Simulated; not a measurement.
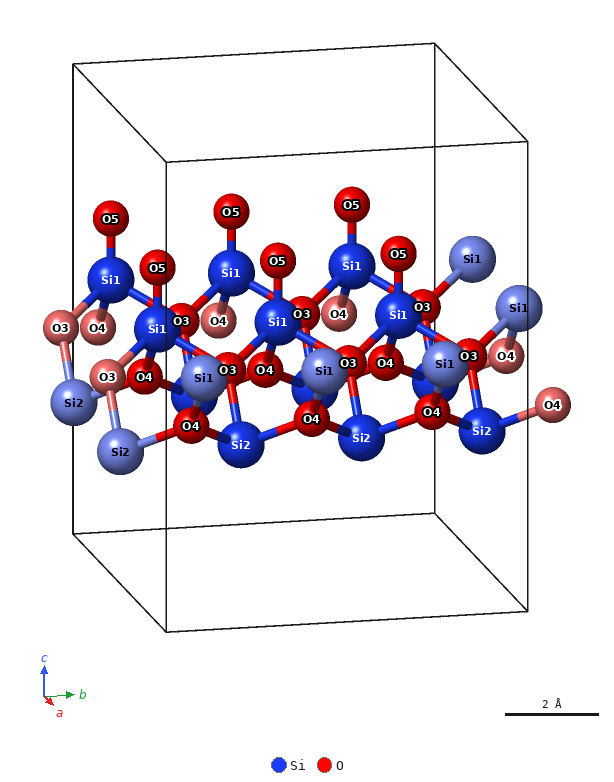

The structure (ball-and-stick view of the 2 × 3 repeat of the cell, with the vacuum cut short, seen slightly off an axis; neighbours outside the cell are drawn fainter; atoms are numbered from 1 in the order of the input). An atom can appear more than once, as a periodic image. Near neighbours in the periodic cell (some may lie outside the picture): Si has 4 O at 1.37 to 1.83 Å; Si has 3 O at 1.83 Å; O has 3 Si at 1.83 Å; O has 1 Si at 1.37 Å.

Si2O3: single-point calculation (part 1 of 2)

System: Si2O3 (slab, 5 atoms in the cell).
Method: DFT PBE+D3(BJ), scalar-relativistic, plane waves, PAW, PAW set soft_1, spin-polarised.

Figures and captions count atoms from 1; the log counts them from 0 in places.

### Input file
```yaml
crystal:
  lattice:
    - [4.4348229101, 0.0, 0.0]
    - [0.0, 2.6747402367, 0.0]
    - [0.0, 0.0, 19.1071906016]
  atoms:
    - { symbol: Si, position: [0.167983186, 0.25, 0.3196278683] }
    - { symbol: Si, position: [0.667983186, 0.75, 0.2093452713] }
    - { symbol: O, position: [0.392016814, 0.75, 0.280579773] }
    - { symbol: O, position: [0.892016814, 0.25, 0.2483933666] }
    - { symbol: O, position: [0.167983186, 0.25, 0.3913286237], spin: 2.0 }
basis:
  ecutwfc: 420
kpoints:
  mp_grid: { grid: [6, 10, 1] }
hamiltonian:
  xc: pbe
  pseudopotentials: { kind: paw, paw: { folder: soft_1 } }
  dispersion: d3bj
scf:
  occupations: { method: gaussian, width: 0.05 }
output:
  forces: true
  eigenvalues: true
  populations: true
  write_density: true
  write_potential: true
  elf: true
  volumetric_format: npy
magnetization:
  spin_polarized: true
efield:
  axis: 3
  dipole_correction: true
  ramp_width: 0.04
```

Launched with:
```bash
dft run input.yaml --threads 1 --pin off --max-ram 3072MiB --backend cpu --events-out ev --progress --plain --runs-dir out
```

### Log
```
Engine: dft, aarch64-unknown-linux-gnu
Pseudopotentials: kind: paw
Pseudopotential: Si, paw, valence charge 4, recommended cutoff 420 eV (normal), [file]
Pseudopotential: O, paw, valence charge 6, recommended cutoff 420 eV (normal), [file]
Functional definition: PBE
  parameter kappa = 0.804
  parameter beta = 0.06672455060314922
  exchange = pbe_x(kappa = kappa, mu = beta*pi^2/3)
  correlation = pbe_c(beta = beta)
Crystal: 5 atoms, lattice volume = 226.649 Å³
Basis set: ecut = 420 eV, 4485 PW (Γ), exchange–correlation on 60×36×256 points (8 copies of the dense FFT grid, shifted against one another)
Bands: 19, of which v1, the nominal top of the filled ones, is band 13 counted from 1 (12 counted from 0)
Symmetry: 2 space group operations
k-points: 24 of 60 (time reversal used)
Non-local potential: Si, projectors of the file, l = 0: 2, l = 1: 2, l = 2: 1
Non-local potential: O, projectors of the file, l = 0: 2, l = 1: 2, l = 2: 1
PAW form: soft (Blöchl's): semilocal exchange-correlation on the pseudo side does not see the compensation charge
PAW one-centre angular grid: Si, 110 points (default); XC on 64 Gauss nodes
PAW one-centre angular grid: O, 110 points (default); XC on 64 Gauss nodes
Initial density: superposition of atomic densities (neutral atoms: chi_scale 0, normalization atom)
Starting moments: Σ|m| = 2 μB on 1 of 5 sites
Initial wavefunctions: pseudopotential atomic-orbital guess
Functional: x = pbe(κ = 0.804, μ = 0.2195149727645171), c = pbe(β = 0.06672455060314922)
SCF iter   1: F=—  HF=-2977.788682 eV  |F-HF|=—  |Δ(HF+E_count)|=         —  Δρ=7.51e-2 (↑3.32e-2 ↓7.51e-2)  dr2=1.89e1  dr2_m=2.96e0  M=0.000 μB ∫|m|=0.342 μB  β_m=0.30  ethr=3.10e-3  p=-0.000 e·Å  D=-3.10e-6 V/Å  ΔV_dip=0.00 eV  dr2_dipole=7.54e-1  V_vac-E_F(+/−)=5.99/5.99 eV  ⟨swp⟩=10.5  Hψ=7226  notcnv=0
efield: sawtooth ramp at fractional position 0.7803 (placed from the atoms, in the widest stretch of the axis that holds none; the zero of the levels goes with the place), width 0.0400; the density the first Hamiltonian is built on has a dipole p = -0.000 e·Å; the dipole correction subtracts the counter field D = -3.10e-6 V/Å, which shifts the + side's vacuum level by +0.00 eV against the − side's; the planar-averaged density in the ramp window peaks in size at 1.4e-6 e/Å³
preconditioner: auto → Resta (q_TF=auto, 1.902 Å⁻¹)  ε∞=1.8  [insulator: Δε(μ)=0.861 eV  Ē_g=12.631 eV  σ=0.050 eV  W_gap=1.00  n_scr=24 (ndim 8)  ℏωp=11.0 eV  f_vac=0.650  D(μ)=0.00/eV (n_scr^D=0)  ε∞_Penn≈1.8  vacuum switching on, ρ_ref=1.2e-2 e/Å³]
spin=Collinear: Resta preconditioning applied to the charge; magnetization (m = ρ↑ − ρ↓) channel mixes plain (no charge-response kernel on spin).
SCF iter   2: F=—  HF=-2973.470801 eV  |F-HF|=—  |Δ(HF+E_count)|=    4.32e0  Δρ=3.20e-2 (↑2.74e-2 ↓3.20e-2)  dr2=1.76e0  dr2_m=1.40e0  M=0.000 μB ∫|m|=0.386 μB  β_m=0.30  ethr=3.10e-3  p=-0.262 e·Å  D=-2.09e-1 V/Å  ΔV_dip=4.00 eV  dr2_dipole=6.75e-3  V_vac-E_F(+/−)=8.96/4.96 eV  ⟨swp⟩=5.1  Hψ=2968  notcnv=0  defer=80  κ⁻¹=1.0e0(r=1)
SCF iter   3: F=—  HF=-2973.384090 eV  |F-HF|=—  |Δ(HF+E_count)|=   8.67e-2  Δρ=2.30e-2 (↑2.30e-2 ↓1.91e-2)  dr2=4.19e-1  dr2_m=7.51e-1  M=0.000 μB ∫|m|=0.337 μB  β_m=0.30  ethr=3.10e-3  p=-0.294 e·Å  D=-2.35e-1 V/Å  ΔV_dip=4.48 eV  dr2_dipole=4.74e-3  V_vac-E_F(+/−)=9.00/4.51 eV  ⟨swp⟩=2.8  Hψ=2042  notcnv=0  defer=80  κ⁻¹=1.3e-2(r=2)
SCF iter   4: F=—  HF=-2973.454766 eV  |F-HF|=—  |Δ(HF+E_count)|=   7.07e-2  Δρ=1.65e-2 (↑1.25e-2 ↓1.65e-2)  dr2=1.24e-1  dr2_m=4.21e-1  M=0.000 μB ∫|m|=0.261 μB  β_m=0.30  ethr=1.61e-3  p=-0.246 e·Å  D=-1.97e-1 V/Å  ΔV_dip=3.76 eV  dr2_dipole=1.29e-2  V_vac-E_F(+/−)=8.70/4.94 eV  ⟨swp⟩=2.8  Hψ=1802  notcnv=0  defer=77  κ⁻¹=9.5e-4(r=3)
SCF iter   5: F=—  HF=-2973.516766 eV  |F-HF|=—  |Δ(HF+E_count)|=   6.20e-2  Δρ=1.18e-2 (↑1.18e-2 ↓9.77e-3)  dr2=1.75e-2  dr2_m=2.35e-1  M=0.000 μB ∫|m|=0.222 μB  β_m=0.30  ethr=4.76e-4  p=-0.281 e·Å  D=-2.24e-1 V/Å  ΔV_dip=4.29 eV  dr2_dipole=3.48e-4  V_vac-E_F(+/−)=8.88/4.59 eV  ⟨swp⟩=2.9  Hψ=1565  notcnv=0  defer=77  κ⁻¹=9.2e-4(r=4)
SCF iter   6: F=—  HF=-2973.558802 eV  |F-HF|=—  |Δ(HF+E_count)|=   4.20e-2  Δρ=8.15e-3 (↑8.13e-3 ↓8.15e-3)  dr2=2.10e-3  dr2_m=1.37e-1  M=0.000 μB ∫|m|=0.178 μB  β_m=0.30  ethr=6.72e-5  p=-0.277 e·Å  D=-2.22e-1 V/Å  ΔV_dip=4.23 eV  dr2_dipole=5.92e-5  V_vac-E_F(+/−)=8.89/4.65 eV  ⟨swp⟩=1.8  Hψ=1572  notcnv=0  defer=78
Mixer restart at iter 6: flushing history
spin-set hold released at iteration 6 (site moments contracting): the magnetisation degrees of freedom join the quasi-Newton model from the next iteration; the mixer history was flushed
SCF iter   7: F=—  HF=-2973.583353 eV  |F-HF|=—  |Δ(HF+E_count)|=   2.46e-2  Δρ=6.25e-3 (↑6.25e-3 ↓6.22e-3)  dr2=9.52e-4  dr2_m=8.04e-2  M=0.000 μB ∫|m|=0.144 μB  β_m=0.65  ethr=8.08e-6  p=-0.280 e·Å  D=-2.23e-1 V/Å  ΔV_dip=4.27 eV  dr2_dipole=7.84e-6  V_vac-E_F(+/−)=8.93/4.66 eV  ⟨swp⟩=2.4  Hψ=1378  notcnv=0  defer=78
density mixer auto → msr1: gapped (density of states about μ 0.14 of a free-electron gas's, 24 screened modes)
SCF iter   8: F=—  HF=-2973.619210 eV  |F-HF|=—  |Δ(HF+E_count)|=   3.59e-2  Δρ=6.27e-4 (↑3.40e-4 ↓6.27e-4)  dr2=8.33e-4  dr2_m=3.98e-4  M=0.000 μB ∫|m|=0.022 μB  β_m=0.68  ethr=3.66e-6  p=-0.279 e·Å  D=-2.23e-1 V/Å  ΔV_dip=4.26 eV  dr2_dipole=1.03e-4  V_vac-E_F(+/−)=9.01/4.76 eV  ⟨swp⟩=4.0  Hψ=2319  notcnv=0  defer=78
SCF iter   9: F=—  HF=-2973.619829 eV  |F-HF|=—  |Δ(HF+E_count)|=   6.19e-4  Δρ=5.47e-4 (↑5.47e-4 ↓2.43e-4)  dr2=1.48e-3  dr2_m=1.16e-4  M=0.000 μB ∫|m|=0.012 μB  β_m=0.57  ethr=3.20e-6  p=-0.284 e·Å  D=-2.27e-1 V/Å  ΔV_dip=4.34 eV  dr2_dipole=1.47e-4  V_vac-E_F(+/−)=9.05/4.71 eV  ⟨swp⟩=2.4  Hψ=1789  notcnv=0  defer=80
SCF iter  10: F=—  HF=-2973.619731 eV  |F-HF|=—  |Δ(HF+E_count)|=   9.79e-5  Δρ=1.76e-4 (↑1.76e-4 ↓1.46e-4)  dr2=4.76e-5  dr2_m=4.39e-5  M=0.000 μB ∫|m|=0.008 μB  β_m=0.66  ethr=3.20e-6  p=-0.282 e·Å  D=-2.25e-1 V/Å  ΔV_dip=4.31 eV  dr2_dipole=4.87e-6  V_vac-E_F(+/−)=9.04/4.73 eV  ⟨swp⟩=1.9  Hψ=1184  notcnv=0  defer=80
SCF iter  11: F=—  HF=-2973.619766 eV  |F-HF|=—  |Δ(HF+E_count)|=   3.49e-5  Δρ=9.12e-5 (↑9.12e-5 ↓5.68e-5)  dr2=1.59e-5  dr2_m=7.82e-6  M=0.000 μB ∫|m|=0.003 μB  β_m=0.60  ethr=1.83e-7  p=-0.282 e·Å  D=-2.25e-1 V/Å  ΔV_dip=4.30 eV  dr2_dipole=2.85e-7  V_vac-E_F(+/−)=9.04/4.74 eV  ⟨swp⟩=3.0  Hψ=1821  notcnv=0  defer=80
SCF iter  12: F=—  HF=-2973.619777 eV  |F-HF|=—  |Δ(HF+E_count)|=   1.12e-5  Δρ=1.94e-5 (↑1.94e-5 ↓1.42e-5)  dr2=9.05e-7  dr2_m=4.52e-7  M=0.000 μB ∫|m|=0.001 μB  β_m=0.58  ethr=6.12e-8  p=-0.282 e·Å  D=-2.25e-1 V/Å  ΔV_dip=4.30 eV  dr2_dipole=3.75e-8  V_vac-E_F(+/−)=9.04/4.74 eV  ⟨swp⟩=2.5  Hψ=1530  notcnv=0  defer=80
SCF iter  13: F=—  HF=-2973.619778 eV  |F-HF|=—  |Δ(HF+E_count)|=   7.48e-7  Δρ=7.50e-6 (↑7.49e-6 ↓7.50e-6)  dr2=3.56e-8  dr2_m=1.08e-7  M=0.000 μB ∫|m|=0.000 μB  β_m=0.73  ethr=3.85e-10  p=-0.282 e·Å  D=-2.25e-1 V/Å  ΔV_dip=4.30 eV  dr2_dipole=2.25e-9  V_vac-E_F(+/−)=9.04/4.74 eV  ⟨swp⟩=21.6  Hψ=11147  notcnv=0
iter 14 did not close the SCF: its close was put off for a magnetic moment that had not settled (scf_convergence_deferred on its scf_iter line)
SCF iter  14: F=-2973.619778 eV  HF=-2973.619778 eV  |F-HF|=6.66e-9  |Δ(HF+E_count)|=   2.64e-7  Δρ=2.60e-6 (↑2.60e-6 ↓2.46e-6)  dr2=2.18e-8  dr2_m=7.05e-9  M=0.000 μB ∫|m|=0.000 μB  β_m=0.68  ethr=1.37e-10  p=-0.282 e·Å  D=-2.25e-1 V/Å  ΔV_dip=4.30 eV  dr2_dipole=4.10e-11  V_vac-E_F(+/−)=9.04/4.74 eV  ⟨swp⟩=12.8  Hψ=7707  notcnv=0
iter 15 did not close the SCF: its close was put off for a magnetic moment that had not settled (scf_convergence_deferred on its scf_iter line)
SCF iter  15: F=-2973.619778 eV  HF=-2973.619778 eV  |F-HF|=4.59e-9  |Δ(HF+E_count)|=   1.27e-8  Δρ=1.02e-6 (↑9.79e-7 ↓1.02e-6)  dr2=5.95e-9  dr2_m=4.39e-10  M=0.000 μB ∫|m|=0.000 μB  β_m=0.58  ethr=8.40e-11  p=-0.282 e·Å  D=-2.25e-1 V/Å  ΔV_dip=4.30 eV  dr2_dipole=7.88e-11  V_vac-E_F(+/−)=9.04/4.74 eV  ⟨swp⟩=8.6  Hψ=6830  notcnv=0
iter 16 did not close the SCF: its close was put off for a magnetic moment that had not settled (scf_convergence_deferred on its scf_iter line)
SCF iter  16: F=-2973.619778 eV  HF=-2973.619778 eV  |F-HF|=1.32e-10  |Δ(HF+E_count)|=  6.73e-10  Δρ=2.45e-7 (↑2.19e-7 ↓2.45e-7)  dr2=4.87e-11  dr2_m=8.76e-11  M=0.000 μB ∫|m|=0.000 μB  β_m=0.69  ethr=2.29e-11  p=-0.282 e·Å  D=-2.25e-1 V/Å  ΔV_dip=4.30 eV  dr2_dipole=5.11e-15  V_vac-E_F(+/−)=9.04/4.74 eV  ⟨swp⟩=7.9  Hψ=6184  notcnv=0
SCF iter  17: F=-2973.619778 eV  HF=-2973.619778 eV  |F-HF|=2.32e-11  |Δ(HF+E_count)|=  1.70e-10  Δρ=8.48e-8 (↑7.59e-8 ↓8.48e-8)  dr2=6.90e-12  dr2_m=1.16e-11  M=0.000 μB ∫|m|=0.000 μB  ethr=1.00e-12  p=-0.282 e·Å  D=-2.25e-1 V/Å  ΔV_dip=4.30 eV  dr2_dipole=6.78e-14  V_vac-E_F(+/−)=9.04/4.74 eV  ⟨swp⟩=6.4  Hψ=5332  notcnv=0
SCF 1 converged in 17 iterations: F = -2973.619778 eV  dr2 = 6.90e-12
  greatest PAW one-centre occupation: 0.893 electrons in one spin orbital (limit 2), on the O atom at site 4 (counted from 0), in its partial waves of l = 0
```

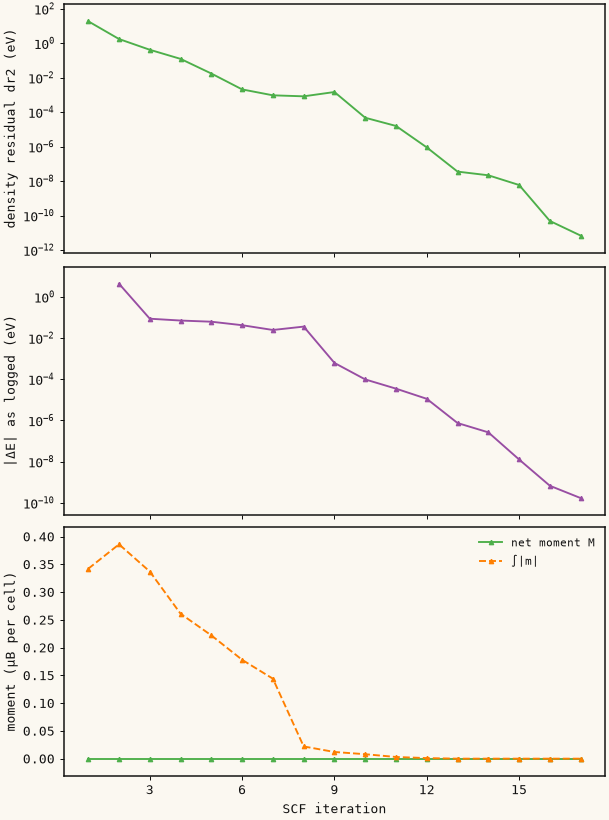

Convergence of the self-consistent field: density residual dr2, size of the energy change and magnetic moment against the SCF iteration. The residual falls almost steadily, with no more than small rises. The net moment stays at 0.0 μB per cell, and ∫|m| falls to zero.

Timing: the PBE+D3(BJ) single point behind this (5 atoms in its input) took 89 s on one thread of Arm Neoverse N1, with a peak memory of 0.45 GiB. The host was shared with other jobs. The program was a development build.
